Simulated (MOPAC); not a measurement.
# B2SiH5F: energy and gradient calculation

The run: energy and gradient calculation of B2SiH5F. Method and program: PM7, closed shell, dispersion built in (MOPAC 23.2.5).

The geometry comes from this level: GFN2-xTB.

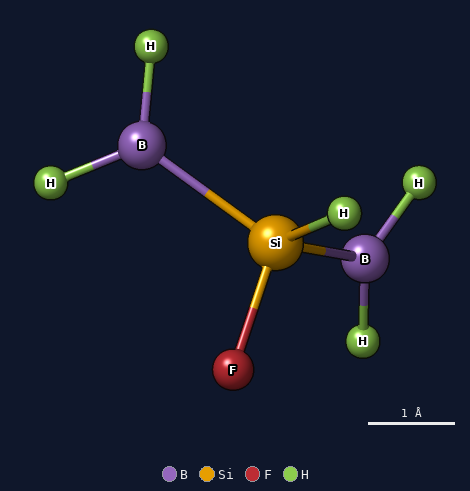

Fig. 1: The input geometry (ball-and-stick view, seen at a tilt).

## Summary

```json
{"quantity": "outcome", "value": "converged"}
{"quantity": "total energy", "value": "−27.464432 hartree"}
{"quantity": "dispersion energy", "value": "−0.000696 hartree"}
{"quantity": "heat of formation", "value": "−47.70 kcal/mol"}
{"quantity": "basis functions", "value": "26"}
{"quantity": "largest force", "value": "3.030 eV/Å"}
{"quantity": "HOMO", "value": "−10.63 eV"}
{"quantity": "LUMO", "value": "−1.28 eV"}
{"quantity": "dipole moment", "value": "2.89 D"}
{"quantity": "hardware", "value": "1 thread of Arm Neoverse V2, 24 GiB of memory available, shared host"}
{"quantity": "peak memory", "value": "0.12 GiB"}
```

MOPAC's energies along a path are heats of formation.

## Input file (job.mop)
```
PM7 1SCF DISP GRADIENTS BONDS AUX(PRECISION=9) THREADS=1
B2FH5Si, PM7

B -0.770040 1 1.306230 1 -0.719390 1
Si 0.492660 1 -0.157080 1 -0.419820 1
B 0.217590 1 -1.033250 1 1.306870 1
F 0.312790 1 -1.271100 1 -1.618040 1
H -1.682450 1 1.204010 1 -1.443570 1
H -0.676060 1 2.309620 1 -0.125380 1
H 1.898130 1 0.209500 1 -0.688420 1
H -0.367070 1 -2.041200 1 1.408760 1
H 0.574440 1 -0.526720 1 2.298990 1
```

Command:
```bash
mopac job.mop
```

## Output
```
MOPAC v23.2.5
PM7 CALCULATION RESULTS

 *  PM7        - The PM7 Hamiltonian to be used
 *  1SCF       - DO 1 SCF AND THEN STOP
 *  THREADS=1  - MULTI-THREADING NOT USED
 *  AUX        - OUTPUT AUXILIARY INFORMATION
 *  GRADIENTS  - ALL GRADIENTS TO BE PRINTED
 *  DISP       - PRINT DISPERSION AND HYDROGEN BOND ENERGIES
 *  BONDS      - FINAL BOND-ORDER MATRIX TO BE PRINTED
PM7 1SCF DISP GRADIENTS BONDS AUX(PRECISION=9) THREADS=1
 B2FH5Si, PM7

   ATOM   CHEMICAL          X               Y               Z
  NUMBER   SYMBOL      (ANGSTROMS)     (ANGSTROMS)     (ANGSTROMS)

     1       B         -0.77004000  *   1.30623000  *  -0.71939000  *
     2      Si          0.49266000  *  -0.15708000  *  -0.41982000  *
     3       B          0.21759000  *  -1.03325000  *   1.30687000  *
     4       F          0.31279000  *  -1.27110000  *  -1.61804000  *
     5       H         -1.68245000  *   1.20401000  *  -1.44357000  *
     6       H         -0.67606000  *   2.30962000  *  -0.12538000  *
     7       H          1.89813000  *   0.20950000  *  -0.68842000  *
     8       H         -0.36707000  *  -2.04120000  *   1.40876000  *
     9       H          0.57444000  *  -0.52672000  *   2.29899000  *

          CARTESIAN COORDINATES

    NO.       ATOM           X           Y           Z

     1         B         -0.7700      1.3062     -0.7194
     2        Si          0.4927     -0.1571     -0.4198
     3         B          0.2176     -1.0333      1.3069
     4         F          0.3128     -1.2711     -1.6180
     5         H         -1.6825      1.2040     -1.4436
     6         H         -0.6761      2.3096     -0.1254
     7         H          1.8981      0.2095     -0.6884
     8         H         -0.3671     -2.0412      1.4088
     9         H          0.5744     -0.5267      2.2990

           Empirical Formula: H5 B2 Si F  =     9 atoms

      MOLECULAR POINT GROUP   :   Cs

      RHF CALCULATION, NO. OF DOUBLY OCCUPIED LEVELS = 11

 -------------------------------------------------------------------------------
 PM7 1SCF DISP GRADIENTS BONDS AUX(PRECISION=9) THREADS=1
 B2FH5Si, PM7

     1SCF WAS SPECIFIED, SO BFGS WAS NOT USED
     SCF FIELD WAS ACHIEVED

                              PM7 CALCULATION

          FINAL HEAT OF FORMATION =        -47.69900 KCAL/MOL =    -199.57262 KJ/MOL

          TOTAL ENERGY            =     -17234.19142 KCAL/MOL = ELECTRONIC ENERGY + CORE-CORE REPULSION
          ENERGY OF ATOMS         =      17186.92936 KCAL/MOL
                              SUM =        -47.26205 KCAL/MOL
          DISPERSION ENERGY       =         -0.43695 KCAL/MOL
                              SUM =        -47.69900 KCAL/MOL = FINAL HEAT OF FORMATION

          TOTAL ENERGY            =       -747.34527 EV
          ELECTRONIC ENERGY       =      -1750.58351 EV
          CORE-CORE REPULSION     =       1003.23824 EV
          COSMO AREA              =        120.71 SQUARE ANGSTROMS
          COSMO VOLUME            =        109.30 CUBIC ANGSTROMS

          GRADIENT NORM           =         83.22596          =       27.74199 PER ATOM
          IONIZATION POTENTIAL    =         10.630076 EV
          HOMO LUMO ENERGIES (EV) =        -10.630 -1.285
          NO. OF FILLED LEVELS    =         11
          MOLECULAR WEIGHT        =         73.7434         POINT GROUP:  Cs

          MOLECULAR DIMENSIONS (Angstroms)

            Atom       Atom       Distance
            H     9    H     5     4.70061
            F     4    H     6     3.95749
            H     8    H     7     3.51984

          SCF CALCULATIONS        =          1

          WALL-CLOCK TIME         =      0.008 SECONDS
          COMPUTATION TIME        =      0.008 SECONDS

          LARGEST ATOMIC GRADIENTS

          Atom     Label                     Cartesian Gradients           Cartesian Coordinates       |Gradient|
                                           X          Y          Z        X          Y          Z

             2      Si                 -15.383     40.620     54.731    0.49266   -0.15708   -0.41982     69.872
             4       F                   3.612    -25.175    -31.071    0.31279   -1.27110   -1.61804     40.153
             7       H                   5.244     -6.832    -10.352    1.89813    0.20950   -0.68842     13.466
             9       H                  -1.768     -0.767     -6.666    0.57444   -0.52672    2.29899      6.939
             6       H                   0.954     -6.637     -1.678   -0.67606    2.30962   -0.12538      6.912
             1       B                  -0.439     -2.305     -6.001   -0.77004    1.30623   -0.71939      6.443
             5       H                   4.391      0.537      4.434   -1.68245    1.20401   -1.44357      6.264
             8       H                   2.348      5.639     -0.242   -0.36707   -2.04120    1.40876      6.113
             3       B                   1.041     -5.080     -3.155    0.21759   -1.03325    1.30687      6.070

       FINAL  POINT  AND  DERIVATIVES

   PARAMETER     ATOM    TYPE            VALUE        GRADIENT
      1          1  B    CARTESIAN X    -0.770040     -0.438939  KCAL/ANGSTROM
      2          1  B    CARTESIAN Y     1.306230     -2.305279  KCAL/ANGSTROM
      3          1  B    CARTESIAN Z    -0.719390     -6.000737  KCAL/ANGSTROM
      4          2 Si    CARTESIAN X     0.492660    -15.383351  KCAL/ANGSTROM
      5          2 Si    CARTESIAN Y    -0.157080     40.620011  KCAL/ANGSTROM
      6          2 Si    CARTESIAN Z    -0.419820     54.730649  KCAL/ANGSTROM
      7          3  B    CARTESIAN X     0.217590      1.041106  KCAL/ANGSTROM
      8          3  B    CARTESIAN Y    -1.033250     -5.080041  KCAL/ANGSTROM
      9          3  B    CARTESIAN Z     1.306870     -3.155093  KCAL/ANGSTROM
     10          4  F    CARTESIAN X     0.312790      3.612102  KCAL/ANGSTROM
     11          4  F    CARTESIAN Y    -1.271100    -25.175039  KCAL/ANGSTROM
     12          4  F    CARTESIAN Z    -1.618040    -31.071102  KCAL/ANGSTROM
     13          5  H    CARTESIAN X    -1.682450      4.391499  KCAL/ANGSTROM
     14          5  H    CARTESIAN Y     1.204010      0.536698  KCAL/ANGSTROM
     15          5  H    CARTESIAN Z    -1.443570      4.434473  KCAL/ANGSTROM
     16          6  H    CARTESIAN X    -0.676060      0.953547  KCAL/ANGSTROM
     17          6  H    CARTESIAN Y     2.309620     -6.636947  KCAL/ANGSTROM
     18          6  H    CARTESIAN Z    -0.125380     -1.677984  KCAL/ANGSTROM
     19          7  H    CARTESIAN X     1.898130      5.243944  KCAL/ANGSTROM
     20          7  H    CARTESIAN Y     0.209500     -6.831796  KCAL/ANGSTROM
     21          7  H    CARTESIAN Z    -0.688420    -10.352389  KCAL/ANGSTROM
     22          8  H    CARTESIAN X    -0.367070      2.347890  KCAL/ANGSTROM
     23          8  H    CARTESIAN Y    -2.041200      5.639137  KCAL/ANGSTROM
     24          8  H    CARTESIAN Z     1.408760     -0.241502  KCAL/ANGSTROM
     25          9  H    CARTESIAN X     0.574440     -1.767799  KCAL/ANGSTROM
     26          9  H    CARTESIAN Y    -0.526720     -0.766746  KCAL/ANGSTROM
     27          9  H    CARTESIAN Z     2.298990     -6.666317  KCAL/ANGSTROM

   ATOM   CHEMICAL          X               Y               Z
  NUMBER   SYMBOL      (ANGSTROMS)     (ANGSTROMS)     (ANGSTROMS)

     1       B         -0.77004000  *   1.30623000  *  -0.71939000  *
     2      Si          0.49266000  *  -0.15708000  *  -0.41982000  *
     3       B          0.21759000  *  -1.03325000  *   1.30687000  *
     4       F          0.31279000  *  -1.27110000  *  -1.61804000  *
     5       H         -1.68245000  *   1.20401000  *  -1.44357000  *
     6       H         -0.67606000  *   2.30962000  *  -0.12538000  *
     7       H          1.89813000  *   0.20950000  *  -0.68842000  *
     8       H         -0.36707000  *  -2.04120000  *   1.40876000  *
     9       H          0.57444000  *  -0.52672000  *   2.29899000  *

                             CARTESIAN COORDINATES

   1    B       -0.770040000     1.306230000    -0.719390000
   2   Si        0.492660000    -0.157080000    -0.419820000
   3    B        0.217590000    -1.033250000     1.306870000
   4    F        0.312790000    -1.271100000    -1.618040000
   5    H       -1.682450000     1.204010000    -1.443570000
   6    H       -0.676060000     2.309620000    -0.125380000
   7    H        1.898130000     0.209500000    -0.688420000
   8    H       -0.367070000    -2.041200000     1.408760000
   9    H        0.574440000    -0.526720000     2.298990000

           Empirical Formula: H5 B2 Si F  =     9 atoms

      MOLECULAR POINT GROUP   :   Cs

                  EIGENVALUES
 -39.09660 -18.52708 -16.11610 -15.48069 -15.03936 -14.91248 -13.66359 -12.45606
 -12.40447 -11.46002 -10.63008  -1.28456  -0.91205   0.57147   0.76925   1.66443
   3.50825   3.53163   5.24783   5.69163   6.76998  21.46388  21.76055  21.98816
  22.08441  23.03294

              NET ATOMIC CHARGES AND DIPOLE CONTRIBUTIONS

  ATOM NO.   TYPE          CHARGE      No. of ELECS.   s-Pop       p-Pop       d-Pop
    1          B           0.013996        2.9860     0.79039     2.19562
    2         Si           0.128333        3.8717     0.90623     2.79279     0.17265
    3          B           0.013262        2.9867     0.79015     2.19658
    4          F          -0.398256        7.3983     1.93340     5.46485
    5          H           0.048831        0.9512     0.95117
    6          H           0.037627        0.9624     0.96237
    7          H           0.069798        0.9302     0.93020
    8          H           0.048358        0.9516     0.95164
    9          H           0.038051        0.9619     0.96195
 DIPOLE           X         Y         Z       TOTAL
 POINT-CHG.    -0.193     2.556     3.027     3.966
 HYBRID        -0.050    -0.726    -0.797     1.079
 SUM           -0.243     1.830     2.230     2.895

          ATOMIC ORBITAL ELECTRON POPULATIONS

     Atom    s        px        py        pz      x^2-y^2     xz        z^2       yz        xy
    1  B   0.79039   0.73434   0.93744   0.52384
    2 Si   0.90623   1.08054   0.85886   0.85339   0.03061   0.01882   0.04909   0.04229   0.03183
    3  B   0.79015   0.28922   0.85342   1.05395
    4  F   1.93340   1.95722   1.77162   1.73602
    5  H   0.95117
    6  H   0.96237
    7  H   0.93020
    8  H   0.95164
    9  H   0.96195

          BONDING CONTRIBUTION OF EACH M.O.

  0.3139  2.1136  2.0404  0.9422  0.4103  1.1473  1.6286  1.8609  1.8163  1.8040
  1.7663 -0.1352 -0.1943 -1.9097 -1.4931 -1.8845 -2.0626 -2.0586 -1.8717 -1.7815
 -1.7499 -0.0633 -0.0701 -0.1509 -0.1676 -0.2509

            (VALENCIES)   BOND ORDERS

     1  B     (2.966)     2 Si 0.998     6  H 0.963     5  H 0.959     3  B 0.024     4  F 0.012

     2 Si     (3.971)     1  B 0.998     3  B 0.998     7  H 0.969     4  F 0.916     5  H 0.024     8  H 0.024
                          9  H 0.021     6  H 0.021

     3  B     (2.966)     2 Si 0.998     9  H 0.963     8  H 0.959     1  B 0.024     4  F 0.012

     4  F     (0.953)     2 Si 0.916     3  B 0.012     1  B 0.012

     5  H     (0.998)     1  B 0.959     2 Si 0.024     6  H 0.012

     6  H     (0.999)     1  B 0.963     2 Si 0.021     5  H 0.012

     7  H     (0.995)     2 Si 0.969

     8  H     (0.998)     3  B 0.959     2 Si 0.024     9  H 0.012

     9  H     (0.999)     3  B 0.963     2 Si 0.021     8  H 0.012

 *                    *
 * JOB ENDED NORMALLY *
 *                    *

 TOTAL JOB TIME:             0.02 SECONDS

 == MOPAC DONE ==
```

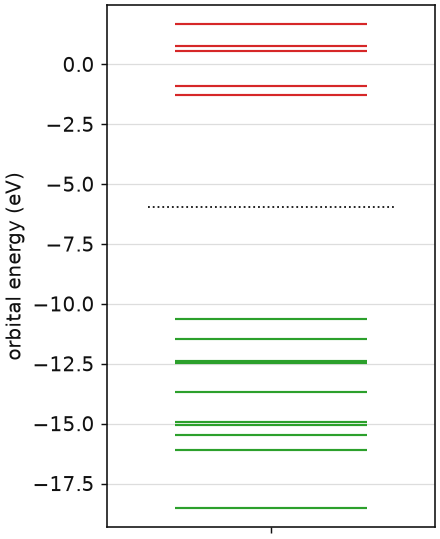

Fig. 2: Orbital energies near the frontier; the dotted line parts filled from empty levels, and levels within 0.02 eV of each other stand side by side. Highest filled −10.63 eV, lowest empty −1.28 eV, 9.35 eV apart.
